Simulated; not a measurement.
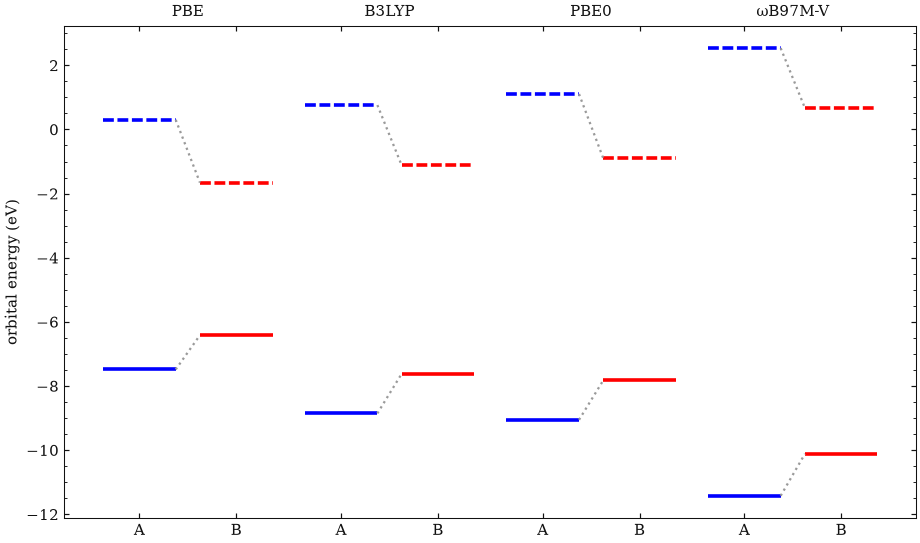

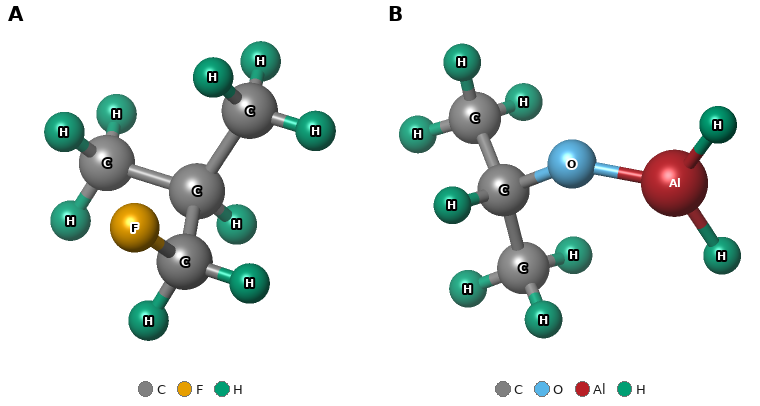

One change: A, C₄H₉F (SMILES CC(C)CF), becomes B, C₃H₉AlO (SMILES CC(C)[O][AlH2]). CH₂F (bound through C) on C is replaced by AlH₂O (bound through O). HOMO (solid) and LUMO (dashed) computed in def2-TZVPP at PBE0-D4/def2-TZVP geometries, both minima by their frequencies, gas phase. Empty levels above zero depend strongly on the basis.

What does the change do to HOMO and LUMO?

PBE: the HOMO rises by 1.07 eV, the LUMO falls by 1.96 eV, and the separation goes from 7.78 to 4.76 eV. B3LYP: the HOMO rises by 1.23 eV, the LUMO falls by 1.87 eV, and the separation goes from 9.61 to 6.51 eV. PBE0: the HOMO rises by 1.23 eV, the LUMO falls by 2.00 eV, and the separation goes from 10.16 to 6.93 eV. ωB97M-V: the HOMO rises by 1.31 eV, the LUMO falls by 1.86 eV, and the separation goes from 13.96 to 10.79 eV.

Do the functionals agree on the effect?

They agree on the direction for both levels; the HOMO shift lies between 1.07 and 1.31 eV and the LUMO shift between −2.00 and −1.86 eV, while the separations themselves differ by up to 6.2 eV between functionals.

Known limits of this run: one conformer of each flexible molecule.
